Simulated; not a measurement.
# SnGe3O8: the cell at several levels of theory, part 2 of 3

The system is SnGe3O8 in the rutile host structure, a generated structure that needn't be the ground state.

Plane waves. Earlier steps stand in the parts before.

### Step 3. Relaxing with r2SCAN

Start: the result of step 2.

The input, input.yaml:

```yaml
crystal:
  lattice:
    - [3.2100276688, -3.2562336391, 0.0]
    - [3.2100276688, 3.2562336391, 0.0]
    - [0.0, 0.0, 5.9915755654]
  atoms:
    - { symbol: Ge, position: [0.5, 0.5, 0.243301448] }
    - { symbol: Ge, position: [0.0, 0.0, 0.0] }
    - { symbol: O, position: [0.1990605029, 0.1990605029, 0.2340349397] }
    - { symbol: O, position: [0.8009394971, 0.8009394971, 0.2340349397] }
    - { symbol: O, position: [0.6933477417, 0.3066522583, 0.0] }
    - { symbol: O, position: [0.3066522583, 0.6933477417, 0.0] }
    - { symbol: Ge, position: [0.5, 0.5, 0.756698552] }
    - { symbol: Sn, position: [0.0, 0.0, 0.5] }
    - { symbol: O, position: [0.1990605029, 0.1990605029, 0.7659650603] }
    - { symbol: O, position: [0.8009394971, 0.8009394971, 0.7659650603] }
    - { symbol: O, position: [0.6813185658, 0.3186814342, 0.5] }
    - { symbol: O, position: [0.3186814342, 0.6813185658, 0.5] }
kpoints:
  mp_grid: { grid: [6, 6, 4] }
hamiltonian:
  xc: r2scan
scf:
  occupations: { method: fermi_dirac, width: 0.02 }
relax:
  f_tol: 0.005
  cell: {}
output:
  write_density: true
  write_potential: true
  elf: true
  volumetric_format: npy
```

The log of the run:

```text
Engine: dft, x86_64-unknown-linux-gnu
Pseudopotentials: kind: paw
Pseudopotential: Ge, paw, valence charge 14, recommended cutoff 500 eV (meta_gga), Ge.paw
Pseudopotential: O, paw, valence charge 6, recommended cutoff 500 eV (meta_gga), O.paw
Pseudopotential: Sn, paw, valence charge 14, recommended cutoff 500 eV (meta_gga), Sn.paw
Functional definition: r2SCAN
  parameter k0 = 0.174
  parameter k1 = 0.065
  parameter a1 = 4.9479
  exchange = r2scan_x(k0 = k0, k1 = k1, a1 = a1)
  correlation = r2scan_c
Crystal: 12 atoms, lattice volume = 125.255 Å³
Basis set: ecut = 500 eV, 3189 PW (Γ), exchange–correlation on 144×144×180 points (64 copies of the dense FFT grid, shifted against one another)
Bands: 64, of which v1, the nominal top of the filled ones, is band 52 counted from 1 (51 counted from 0)
Symmetry: 8 space group operations
Space group: Cmmm (ITA 65), of the structure as read, at distance tolerance 5.0e-5 Å
k-points: 39 of 144
Non-local potential: Ge, projectors of the file, l = 0: 2, l = 1: 2, l = 2: 3, l = 3: 1
Non-local potential: O, projectors of the file, l = 0: 2, l = 1: 2, l = 2: 1
Non-local potential: Sn, projectors of the file, l = 0: 2, l = 1: 2, l = 2: 2, l = 3: 2
PAW form: soft (Blöchl's): semilocal exchange-correlation on the pseudo side does not see the compensation charge
PAW frozen core: Ge, regenerated for the run's functional (the file was generated under x = pbe(κ = 0.804, μ = 0.2195149727645171), c = pbe(β = 0.06672455060314922))
PAW frozen core: O, regenerated for the run's functional (the file was generated under x = pbe(κ = 0.804, μ = 0.2195149727645171), c = pbe(β = 0.06672455060314922))
PAW frozen core: Sn, regenerated for the run's functional (the file was generated under x = pbe(κ = 0.804, μ = 0.2195149727645171), c = pbe(β = 0.06672455060314922))
PAW one-centre angular grid: Ge, 590 points (default); XC on 160 Gauss nodes
PAW one-centre angular grid: O, 302 points (default); XC on 160 Gauss nodes
PAW one-centre angular grid: Sn, 590 points (default); XC on 249 of its mesh's 2787 points in the sphere
Initial density: superposition of atomic densities (neutral atoms: chi_scale 0, normalization atom), corrected by the library's trained network
Initial wavefunctions: pseudopotential atomic-orbital guess
Functional: x = r2scan, c = r2scan; τ floored in thin density (d = 2e-4 eV/Å³)
SCF iter   1: F=—  HF=-23496.342481 eV  |F-HF|=—  |Δ(HF+E_count)|=         —  Δρ=1.14e-2  dr2=1.00e-1  dr2_τ=5.46e-1  ethr=1.77e-3  ⟨swp⟩=6.3  Hψ=10044  notcnv=0  defer=1
preconditioner: auto → Resta (q_TF=auto, 2.645 Å⁻¹)  ε∞=3.3  [insulator: Δε(μ)=1.565 eV  Ē_g=22.520 eV  σ=0.020 eV  W_gap=1.00  n_scr=36 (ndim 8)  ℏωp=33.8 eV  f_vac=0.024  D(μ)=0.00/eV (n_scr^D=0)  ε∞_Penn≈3.3]
SCF iter   2: F=—  HF=-23496.567326 eV  |F-HF|=—  |Δ(HF+E_count)|=   2.25e-1  Δρ=6.47e-3  dr2=3.06e-2  dr2_τ=1.61e-3  ethr=9.64e-5  ⟨swp⟩=2.3  Hψ=5082  notcnv=0  defer=312
SCF iter   3: F=—  HF=-23496.567487 eV  |F-HF|=—  |Δ(HF+E_count)|=   1.61e-4  Δρ=1.75e-3  dr2=1.51e-3  dr2_τ=1.54e-4  ethr=2.94e-5  ⟨swp⟩=2.1  Hψ=3332  notcnv=0  defer=312
SCF iter   4: F=—  HF=-23496.566864 eV  |F-HF|=—  |Δ(HF+E_count)|=   6.23e-4  Δρ=3.78e-4  dr2=1.77e-4  dr2_τ=4.96e-5  ethr=1.46e-6  ⟨swp⟩=2.0  Hψ=4366  notcnv=0  defer=312
SCF iter   5: F=—  HF=-23496.566598 eV  |F-HF|=—  |Δ(HF+E_count)|=   2.65e-4  Δρ=1.35e-4  dr2=1.46e-5  dr2_τ=1.55e-6  ethr=1.70e-7  ⟨swp⟩=2.0  Hψ=4150  notcnv=0  defer=312
SCF iter   6: F=—  HF=-23496.566969 eV  |F-HF|=—  |Δ(HF+E_count)|=   3.70e-4  Δρ=6.56e-5  dr2=4.26e-6  dr2_τ=6.17e-7  ethr=1.40e-8  ⟨swp⟩=2.0  Hψ=3952  notcnv=0  defer=312
SCF iter   7: F=—  HF=-23496.566968 eV  |F-HF|=—  |Δ(HF+E_count)|=   8.86e-7  Δρ=1.53e-5  dr2=1.88e-7  dr2_τ=2.89e-8  ethr=4.09e-9  ⟨swp⟩=2.0  Hψ=3338  notcnv=0  defer=312
SCF iter   8: F=-23496.566968 eV  HF=-23496.566968 eV  |F-HF|=4.72e-8  |Δ(HF+E_count)|=   4.29e-8  Δρ=7.66e-6  dr2=6.99e-8  dr2_τ=4.54e-9  ethr=9.62e-11  ⟨swp⟩=10.7  Hψ=20631  notcnv=0
SCF 1 converged in 8 iterations: F = -23496.566968 eV  dr2 = 6.99e-8
relax step   1: F+E_penalty+E_count = -23496.56696768 eV  Δ(F+E_penalty+E_count) = +0.000e0 eV  max|allowed force component| = 1.221e-1 eV/Å  Δτ_max = 0.0000 Å  P = -9.760 GPa  Ω = 125.255 Å³  (8 SCF iters, dr2 threshold 1.00e-7 eV, accepted)
[... from here on, the SCF cycles and remarks between the steps are left out ...]
relax step   2: F+E_penalty+E_count = -23496.71846802 eV  Δ(F+E_penalty+E_count) = -1.515e-1 eV  max|allowed force component| = 2.341e-1 eV/Å  Δτ_max = 0.0069 Å  P = -3.153 GPa  Ω = 121.524 Å³  energy of the carried Pulay correction = +2.649e-3 eV  (7 SCF iters, dr2 threshold 1.20e-6 eV, accepted)
relax step   3: F+E_penalty+E_count = -23496.74179095 eV  Δ(F+E_penalty+E_count) = -2.332e-2 eV  max|allowed force component| = 1.195e-1 eV/Å  Δτ_max = 0.0082 Å  P = +0.389 GPa  Ω = 119.632 Å³  energy of the carried Pulay correction = +4.023e-3 eV  (6 SCF iters, dr2 threshold 1.20e-6 eV, accepted)
relax step   4: F+E_penalty+E_count = -23496.74256171 eV  Δ(F+E_penalty+E_count) = -7.708e-4 eV  max|allowed force component| = 2.626e-2 eV/Å  Δτ_max = 0.0031 Å  P = +0.085 GPa  Ω = 119.743 Å³  energy of the carried Pulay correction = +3.941e-3 eV  (4 SCF iters, dr2 threshold 1.20e-6 eV, accepted)
relax step   5: F+E_penalty+E_count = -23496.74273484 eV  Δ(F+E_penalty+E_count) = -1.731e-4 eV  max|allowed force component| = 1.014e-2 eV/Å  Δτ_max = 0.0009 Å  P = -0.017 GPa  Ω = 119.757 Å³  energy of the carried Pulay correction = +3.931e-3 eV  (4 SCF iters, dr2 threshold 2.90e-7 eV, accepted)
relax step   6: F+E_penalty+E_count = -23496.74278503 eV  Δ(F+E_penalty+E_count) = -5.019e-5 eV  max|allowed force component| = 6.077e-3 eV/Å  Δτ_max = 0.0008 Å  P = +0.001 GPa  Ω = 119.728 Å³  energy of the carried Pulay correction = +3.953e-3 eV  (5 SCF iters, dr2 threshold 1.70e-8 eV, accepted)
relax step   7: F+E_penalty+E_count = -23496.74279036 eV  Δ(F+E_penalty+E_count) = -5.330e-6 eV  max|allowed force component| = 2.735e-4 eV/Å  Δτ_max = 0.0002 Å  P = -0.000 GPa  Ω = 119.728 Å³  energy of the carried Pulay correction = +3.953e-3 eV  (4 SCF iters, dr2 threshold 2.31e-9 eV, accepted)
relax step   8: F+E_penalty+E_count = -23496.73854764 eV  Δ(F+E_penalty+E_count) = +4.243e-3 eV  max|allowed force component| = 3.501e-4 eV/Å  Δτ_max = 0.0000 Å  P = +0.022 GPa  Ω = 119.728 Å³  stress off target by 2.93e-2 GPa  SCF on the basis re-selected at this cell (its energy is not comparable with the rows above)  (6 SCF iters)
basis re-selected at this cell: Δ(F+E_penalty+E_count) = +4.243e-3 eV, ΔP = +0.022 GPa vs the last step (what re-selecting the basis moved, of the pressure what is left beyond the Pulay correction that the steps carried, after the strain that the cell walked since its last selection, with what the two solves' SCF thresholds leave and, on support functions, any second-order correction that the steps lacked; it is no measure of the basis error at this ecutwfc). This SCF's stress stands 2.93e-2 GPa from its target on what of the cell is left free (relax.cell.stress_tol is 5.00e-2 GPa) and its largest allowed force component is 3.50e-4 eV/Å (relax.f_tol is 5.00e-3 eV/Å): within both
SCF converged after 6 iterations
Free energy (F): -23496.738548 eV
Harris-Foulkes:  -23496.738548 eV  (|F-HF|=1.46e-11)
Internal energy: -23496.738548 eV  (E = F + TS)
E sigma→0 (E₀):  -23496.738548 eV
Fermi energy:    10.753712 eV
--- Per-component energies (eV) ---
  E_band       = -428.100275
  E_kinetic    = 1947.861807
  E_local      = -9752.171584  (includes V_loc(G=0)·N_el)
  E_nonlocal   = 1635.551796
  E_hartree    = 4259.578631
  E_xc         = -1163.985906
  E_vxc        = -1146.321989  (∫ρ·V_xc dr)
  E_paw        = -11583.463989  (= ΣΔE_a)
  E_vpaw       = -1702.725498  (= ΣTr[D̂ρ^β])
  E_aug_tail   = 0.008188  (compensation charges beyond the density's cutoff)
  E_vtau       = 70.539632  (kinetic-family band-sum trace: ∫τ·v_τ [+ j·A + Jᵃ·Aᵃ] dr)
  E_ewald      = -8837.339985
  E_core_change = -2.777505  (= ΣΔE_core)
  E_smearing   = -0.000000  (= −TS)
  E_closure    = -0.000000  (closes the sum)
  Σ components = -23496.738548   (vs F -23496.738548, Δ=0.00e0)
--- Forces (eV/Å), atoms counted from 1 ---
  atom   1  Ge     0.00000000     0.00000000    -0.00029089
  atom   2  Ge    -0.00000000     0.00000000     0.00000000
  atom   3  O      0.00011611    -0.00000000     0.00001258
  atom   4  O     -0.00011611     0.00000000     0.00001258
  atom   5  O      0.00000000    -0.00013929     0.00000000
  atom   6  O     -0.00000000     0.00013929    -0.00000000
  atom   7  Ge     0.00000000    -0.00000000     0.00029089
  atom   8  Sn    -0.00000000     0.00000000     0.00000000
  atom   9  O      0.00011611    -0.00000000    -0.00001258
  atom  10  O     -0.00011611     0.00000000    -0.00001258
  atom  11  O     -0.00000000    -0.00035007    -0.00000000
  atom  12  O      0.00000000     0.00035007     0.00000000
  max |Σ_I F_I| component: 0.00e0 eV/Å
--- Stress (GPa, compression-positive) ---
        0.017709       0.000000       0.000000
        0.000000       0.019121       0.000000
        0.000000       0.000000       0.029295
  P = ⅓ Tr σ = 0.0220 GPa (0.220 kbar)
--- Band table (eV; the first three rows and the last of 39) ---
  k-point 0: bands = ["-15.3141", "-15.2534", "-15.2200", "-15.0896", "-15.0830", "-14.9772", "-14.9417", "-14.9128", "-14.8899", "-14.8850", "-14.8784", "-14.8683", "-14.8576", "-14.8397", "-14.8349", "-12.0366", "-11.8499", "-11.7171", "-11.0041", "-10.9910", "-10.9835", "-9.7374", "-9.3689", "-9.3291", "-8.9217", "-7.9321", "-7.7566", "-7.6185", "-0.2701", "0.5885", "1.5431", "3.9702", "4.3305", "4.6041", "4.7339", "4.8666", "4.9337", "5.0384", "5.4289", "5.9278", "6.6902", "6.7684", "7.3528", "7.4307", "7.6400", "7.7197", "7.8993", "7.9680", "8.0425", "8.8612", "8.9826", "9.7108", "11.7966", "16.1110", "16.4559", "16.8401", "16.8590", "17.5425", "20.6082", "21.0738", "21.1791", "21.6700", "22.0334", "22.1917"]
[... 3 lines left out ...]
--- Relaxed structure (7 steps of the walk, 7 accepted, 1 SCFs on fresh bases) ---
  F+E_penalty+E_count = -23496.73854764 eV   max|allowed force component| = 3.501e-4 eV/Å   (the final SCF, on the basis selected at the relaxed cell)
  cell:  # Å, volume = 119.7279 Å³
    - [3.1564937272355875, -3.2036563707370433, -3.060320104413e-34]
    - [3.1564937272355875, 3.2036563707370433, 6.496881966413646e-34]
    - [3.20720289757594e-34, 8.792780977623924e-34, 5.919902508676895]
  atoms:
    - { symbol: Ge, position: [0.49999999999999994, 0.49999999999999994, 0.24313950755011768] }
    - { symbol: Ge, position: [1.626396199089413e-20, 2.7362696425125925e-20, 1.6398995691367746e-20] }
    - { symbol: O, position: [0.20026082038964438, 0.20026082038964438, 0.23364532115226158] }
    - { symbol: O, position: [0.7997391796103556, 0.7997391796103556, 0.23364532115226158] }
    - { symbol: O, position: [0.6947034173296858, 0.3052965826703142, 1.6398995691367746e-20] }
    - { symbol: O, position: [0.3052965826703142, 0.6947034173296858, 1.6398995691367746e-20] }
    - { symbol: Ge, position: [0.49999999999999994, 0.49999999999999994, 0.7568604924498825] }
    - { symbol: Sn, position: [1.6263961990894053e-20, 2.736269642512611e-20, 0.5] }
    - { symbol: O, position: [0.20026082038964438, 0.20026082038964438, 0.7663546788477384] }
    - { symbol: O, position: [0.7997391796103556, 0.7997391796103556, 0.7663546788477384] }
    - { symbol: O, position: [0.6817435638064115, 0.31825643619358845, 0.5] }
    - { symbol: O, position: [0.31825643619358845, 0.6817435638064115, 0.5] }
```

Wall time 28 s (1 × NVIDIA H100 80GB HBM3 with 2 threads of AMD EPYC 7R13 (Zen 3), shared host); peak host memory 1.3 GiB.

Step by step:

| step | energy change (meV/atom) | largest force (eV/Å) | pressure (GPa) | volume (Å³/atom) |
| --- | --- | --- | --- | --- |
| 1 | 0.0 | 0.1221 | -9.76 | 10.438 |
| 2 | -12.6 | 0.2341 | -3.15 | 10.127 |
| 3 | -14.6 | 0.1195 | 0.39 | 9.969 |
| 4 | -14.6 | 0.0263 | 0.08 | 9.979 |
| 5 | -14.6 | 0.0101 | -0.02 | 9.980 |
| 6 | -14.7 | 0.0061 | 0.00 | 9.977 |
| 7 | -14.7 | 0.0003 | 0.00 | 9.977 |
| 8 | -14.3 | 0.0003 | 0.02 | 9.977 |

Step 8 solves the same cell on a plane-wave basis chosen anew, so the energy can jump there without a move.

The table lists every geometry solved, with passes on a fresh basis, whose energies don't compare exactly with the rows above.

```
                       before  after   change
                a (Å)   6.420  6.313  -1.67 %
                b (Å)   6.512  6.407  -1.61 %
                c (Å)   5.992  5.920  -1.20 %
     volume (Å³/atom)  10.438  9.977  -4.41 %
shortest distance (Å)   1.897  1.874  -1.23 %
          space group    Cmmm   Cmmm     same
```

Axes a, b and c in the maps are those of this run's conventional cell (a, b, c = 6.313, 6.407, 5.920 Å).

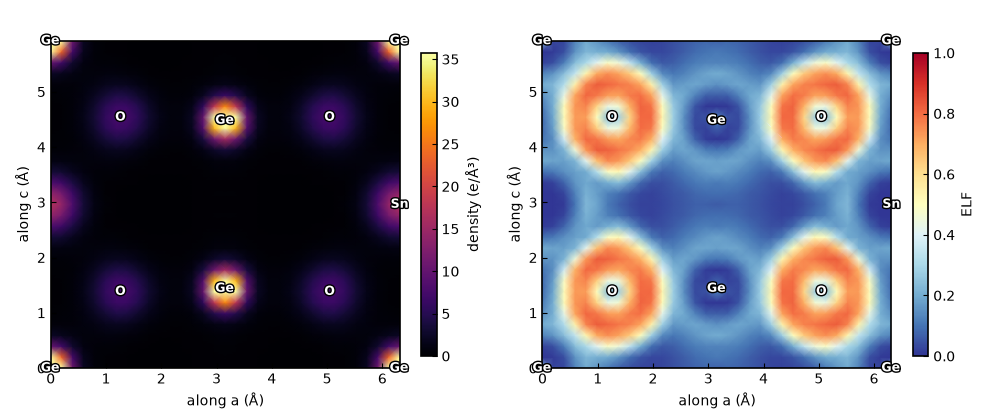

Density (left) and ELF (right) in a lattice plane of the grid's cell (edges 6.31 and 5.92 Å, at 0.000 of the third edge), which holds Ge and O and Sn. Only atoms in the plane are labelled; the density scale stops at 35.74 e/Å³. Both are smooth fields of the valence electrons: close to the nuclei they are not physical.

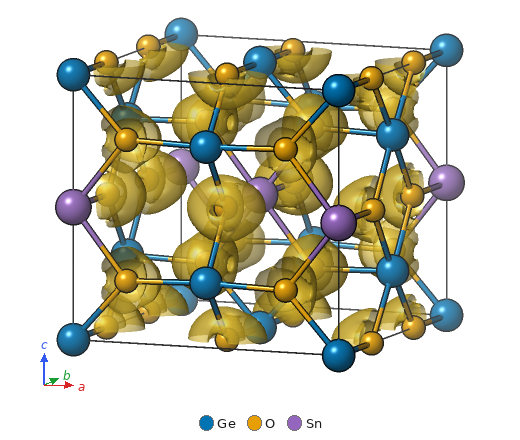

Surface of ELF = 0.77, drawn in one cell.

Outside the cores ELF peaks at 0.87 beside O, off the lines to its neighbours, 0.6 Å from O; 0.83 on the O–Sn line, 0.7 Å from O; 0.83 on the O–Ge line, 0.7 Å from O.

[end of part 2 of 3]
